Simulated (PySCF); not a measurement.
```yaml
atoms:
  - { symbol: C, position_ang: [-0.7528, 1.6251, -0.2526] }
  - { symbol: C, position_ang: [-0.3367, 0.2828, -0.8279] }
  - { symbol: C, position_ang: [-1.2947, -0.8644, -0.4602] }
  - { symbol: C, position_ang: [-0.2814, -1.3672, 0.5745] }
  - { symbol: C, position_ang: [0.7788, -0.4312, -0.0340] }
  - { symbol: As, position_ang: [1.8552, 0.6323, 1.2601] }
  - { symbol: H, position_ang: [0.0511, 2.3547, -0.3743] }
  - { symbol: H, position_ang: [-1.6420, 1.9988, -0.7572] }
  - { symbol: H, position_ang: [-0.9710, 1.5257, 0.8117] }
  - { symbol: H, position_ang: [-0.1391, 0.3900, -1.8982] }
  - { symbol: H, position_ang: [-1.4457, -1.5687, -1.2769] }
  - { symbol: H, position_ang: [-2.2654, -0.5582, -0.0727] }
  - { symbol: H, position_ang: [-0.5551, -1.0947, 1.5963] }
  - { symbol: H, position_ang: [-0.0551, -2.4325, 0.5489] }
  - { symbol: H, position_ang: [1.4493, -0.9770, -0.7036] }
  - { symbol: H, position_ang: [2.8810, 1.0422, 0.2381] }
  - { symbol: H, position_ang: [2.7165, -0.5456, 1.6179] }
```

Geometry: GFN2-xTB.

Level of theory: PBE0/def2-SVPD, SCF density, gas phase in PySCF.

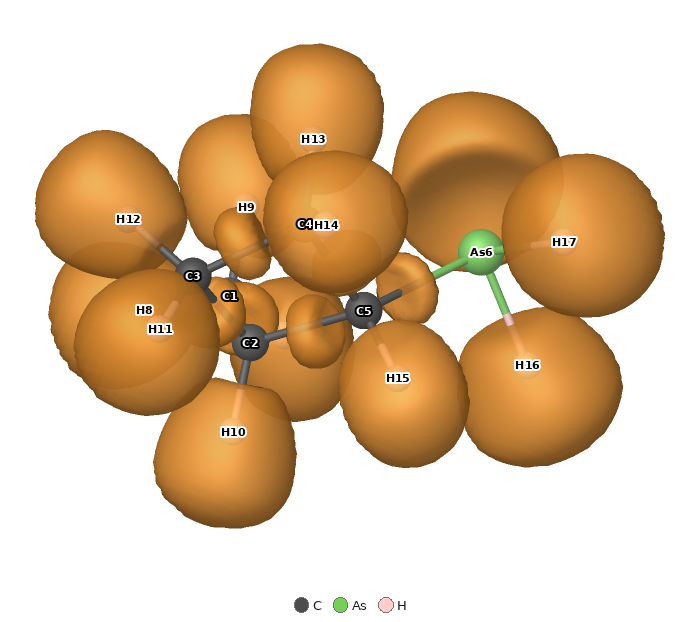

C₅H₁₁As. Isosurface of the electron localisation function at 0.8 (orange), seen from one side. Only the valence region is drawn (cores and ρ < 0.01 e/Å³ removed).

Question: Describe the localisation domains.

Answer: At this value the surface marks out one region between bonded As–C atoms (shared pairs), five regions between bonded C–C atoms (shared pairs), eleven regions around hydrogen nuclei and one lobe on As, pointing away from the bonds (lone pairs).

Values along some short contacts:
C–C (1.52 Å): the ELF peaks at about 0.95 between the atoms, as expected for a covalent bond. C–As (1.99 Å): the ELF peaks at about 0.90 between the atoms, as expected for localised, covalent bonding.

Timing: the TDDFT PBE0/def2-SVPD run behind this (17 atoms in its input) took 98 s on one thread of Arm Neoverse N1, with a peak memory of 0.87 GiB. The host was shared with other jobs, which can slow a run.
